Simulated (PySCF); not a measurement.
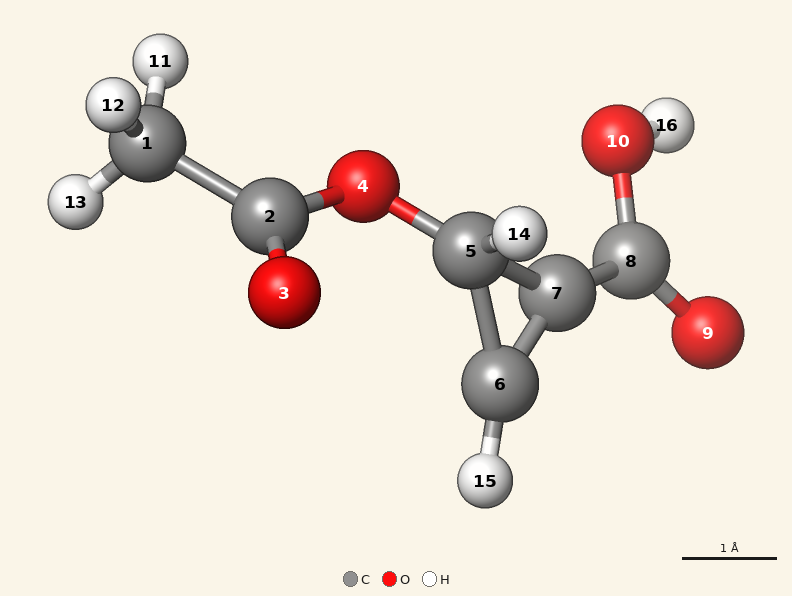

Geometry: a frame of a GFN2-xTB molecular-dynamics simulation, not a minimum.

How are the neighbours of atom 10 arranged?

Answer. O10 has 2 neighbours (C8 at 1.32, H16 at 0.98 Å); the arrangement is bent.

What is the geometry at O4?

Answer. O4 has 2 neighbours (C2 at 1.40, C5 at 1.37 Å); the arrangement is bent.

What is the geometry at C8?

Answer. C8 has 3 neighbours (C7 at 1.48, O9 at 1.22, O10 at 1.32 Å); the arrangement is trigonal planar.

Describe the coordination of atom 1.

Answer. C1 has 4 neighbours (C2 at 1.55, H11 at 1.12, H12 at 1.08, H13 at 1.07 Å); the arrangement is tetrahedral.

What is the dihedral angle C6–C5–C7–C8?

Answer. 165° in size, that is anti.

Timing: the PBE0/pcSseg-1 NMR shielding run behind this (16 atoms in its input) took 78 s of wall time on one thread (processor not recorded).
